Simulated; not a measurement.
# The crystal structure of PbI₂

PbI₂ in the tetragonal space group P4₂/nmc; a = 5.509 Å and c = 7.861 Å. The picture shows the structure after relaxing cell and atoms with PBEsol.

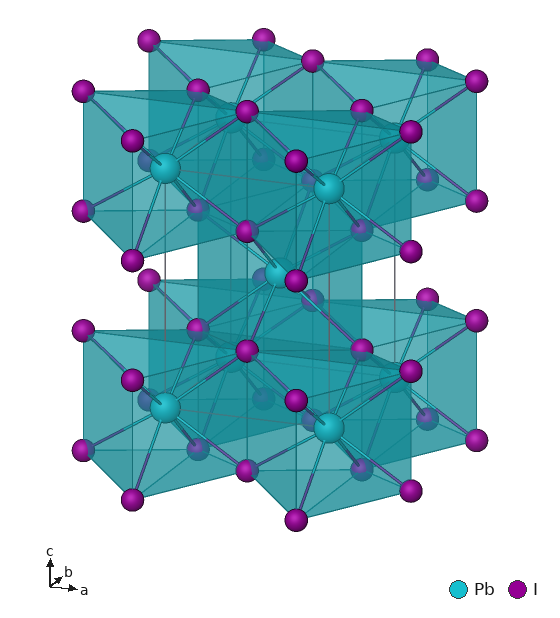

The Pb atoms sit inside the shaded polyhedra. Thin lines mark the conventional cell. Atoms beyond the cell are drawn where they complete the neighbours of those inside.

Around each Pb lie eight I, at the corners of a distorted cube, four at 3.25 Å and four at 3.52 Å. The PbI₈ cubes share edges with one another. Each I is bound to four Pb. Taken together, the bonds run through the whole crystal in three dimensions.

With 2 formula units in a cell of 238.6 Å³ the density is 6.42 g/cm³. This arrangement was built for the calculation; it isn't taken from a measured crystal.

Cost of the run (cell relaxation, PBEsol, PbI2, 6 atoms, k-mesh 4×4×4, cutoff 420 eV): 24 s of wall time on 4 threads of Arm Neoverse V1, shared host.
